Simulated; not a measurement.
# Soft modes of PbI₂

PbI₂ in the cubic space group Fm3̄m; a = 7.790 Å. Frequencies computed with PBEsol by density-functional perturbation theory on 4 × 4 × 4 wavevectors (a plane-wave cutoff of 420 eV and 8 × 8 × 8 k-points), at the computed lattice constants.

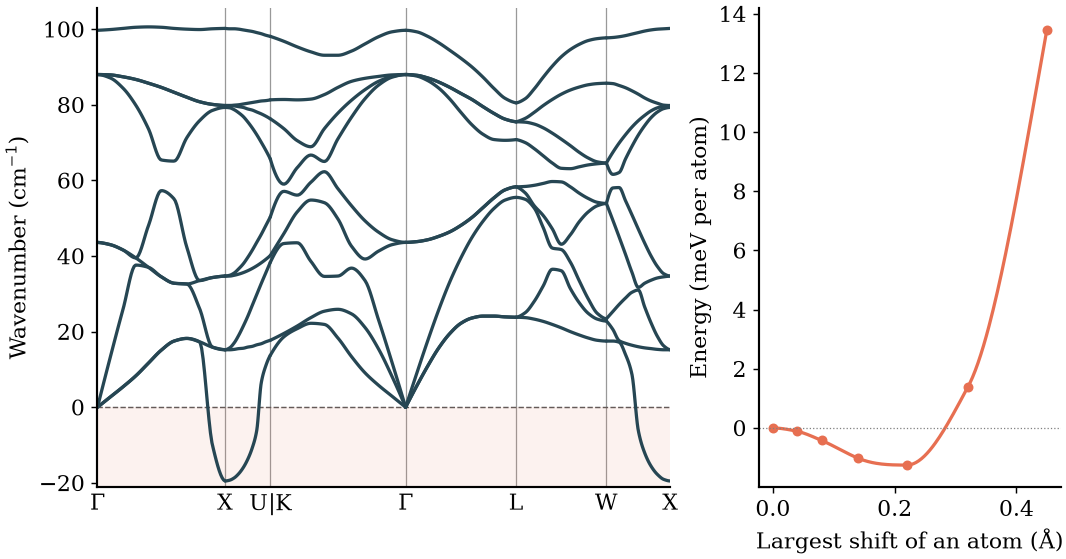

Imaginary frequencies are drawn below zero, as usual. One branch dips below zero; the softest mode has 19.5i cm⁻¹, at X. In the harmonic approximation the energy therefore falls when the atoms are displaced along that mode, so this structure of PbI₂ isn't a minimum of the energy with PBEsol. In it I has 100 % of the kinetic energy. The right-hand panel shows the energy as the atoms are moved along this pattern in the fixed cell: it falls to −1.3 meV per atom at a shift of about 0.22 Å and then rises again, one side of a double well. So small an imaginary frequency can change sign with the volume or the settings. Vibrations at finite temperature, which this calculation leaves out, can still hold such a structure together.

The structure was drawn up for calculations; no measured crystal of this kind stands behind it.

Cost of the run (DFPT phonons, PBEsol, PbI2, 3 atoms, k-mesh 8×8×8, cutoff 420 eV, q-mesh 4×4×4): 7.9 min of wall time on 4 threads of Arm Neoverse V1, shared host.
